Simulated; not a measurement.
```sh
dft run in.yaml --threads 2 --pin off --events-out ev --progress --plain --max-ram 4352MiB
```

```yaml
crystal:
  periodic: [false, false, false]
  atoms:
    - {symbol: Li, position_ang: [-1.602372, 1.226782, -2.853829]}
    - {symbol: Si, position_ang: [-0.224071, 1.016358, -0.933331]}
    - {symbol: C, position_ang: [-0.143790, -0.487189, -0.004127]}
    - {symbol: N, position_ang: [0.391413, -0.736178, 1.237874]}
    - {symbol: H, position_ang: [0.488597, 2.036586, -0.074021]}
    - {symbol: H, position_ang: [-0.599668, -1.378172, -0.436596]}
    - {symbol: H, position_ang: [0.971795, -0.010640, 1.626636]}
    - {symbol: H, position_ang: [0.718095, -1.667547, 1.437403]}
basis:
  gaussian: {orbitals: def2-TZVPP}
correlation: {method: ccsd_t}
```

Work out the structure from the coordinates.

Formula CH₄LiNSi. SMILES: `[Li]/[SiH]=C/N`. Among its groups: Si–H bond. The point group is C1. Coordination, clear cases only: 1 Si trigonal planar; 1 C trigonal planar.

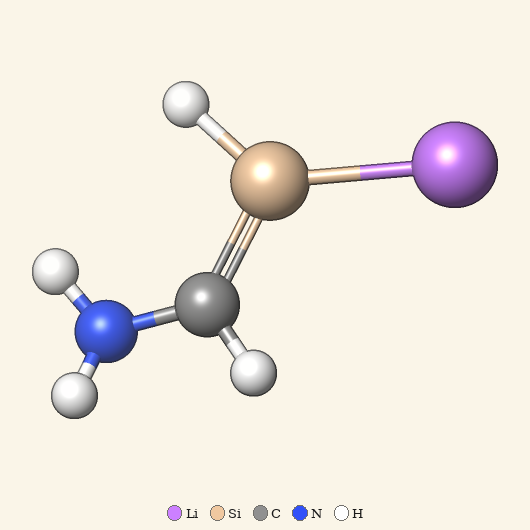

Timing: the CCSD(T)/def2-TZVPP run behind this (8 atoms in its input) took 33 s of wall time on 2 threads of Arm Neoverse V1. The host was shared with other jobs. The program was a development build.
